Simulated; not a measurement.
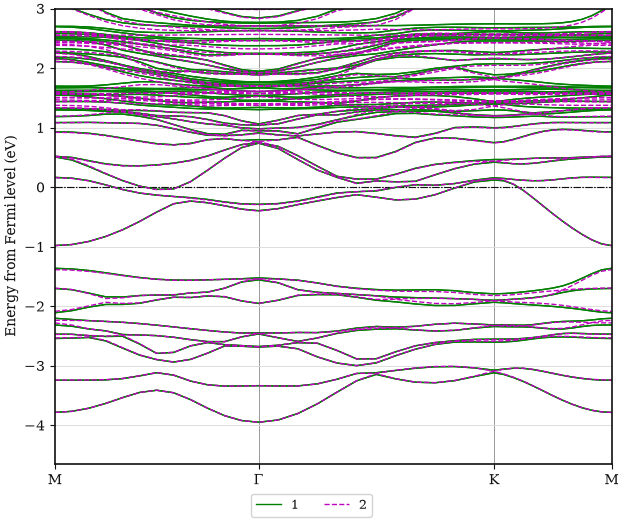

Band structures of a (111) slab cut from LaP (Fm-3m), of composition La₄P₃ (not the bulk's), ended by La planes, 7 atoms in the cell, by two methods on the same cell. Each is counted from its own Fermi level.

> Which curve is which? The methods: PBEsol, PBEsol+SOC.

1 is PBEsol+SOC; 2 is PBEsol. PBEsol+SOC gives a metal and PBEsol gives a metal. Spin-orbit coupling splits levels that are degenerate without it.

Settings. PBEsol+SOC: DFT PBEsol, spin-orbit coupling, plane waves, PAW, 9×9×1 k mesh, 420 eV cutoff. PBEsol: DFT PBEsol, scalar-relativistic, plane waves, PAW, no spin polarisation, 9×9×1 k mesh, 420 eV cutoff, Gaussian smearing of 0.1 eV.

Time and hardware: of two timed runs behind this (inputs of 7 atoms), the shorter took 79 s of wall time and the longer 12 min, on 2 threads of Arm Neoverse V2. The hosts were shared, so the times are rough. The program was a development build.
